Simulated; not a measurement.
# Relaxation around As on the C site in SiC

As on the C site in SiC, a crystal with space group F4̄3m: neutral, in a supercell of 54 atoms whose total spin moment was set to 1 μB. The atoms were relaxed with r²SCAN.

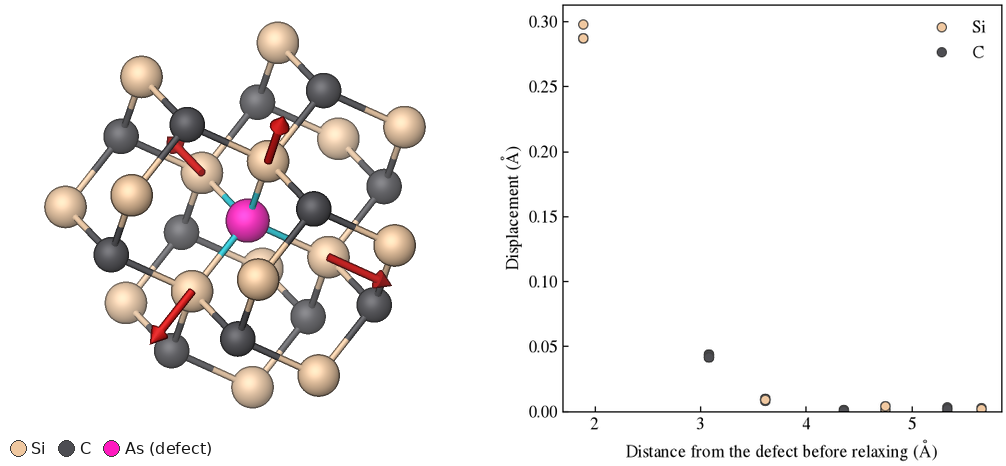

Left: the surroundings of the defect before relaxing, with arrows 5 times as long as the displacements. Right: how far each other atom moves.

The nearest neighbours of the As atom are four Si. Their distance from it grows from 1.89 to 2.18 Å on average. The largest displacement of another atom is 0.30 Å; beyond 4.6 Å, half the shortest distance between a defect and its periodic image, no atom moves by more than 0.01 Å.

Run time: 6.7 min on 4 threads of Arm Neoverse V1, shared host (relaxation of atoms, r2SCAN, spin-polarised, Si27AsC26, 54 atoms, k-mesh 2×2×2, cutoff 500 eV).
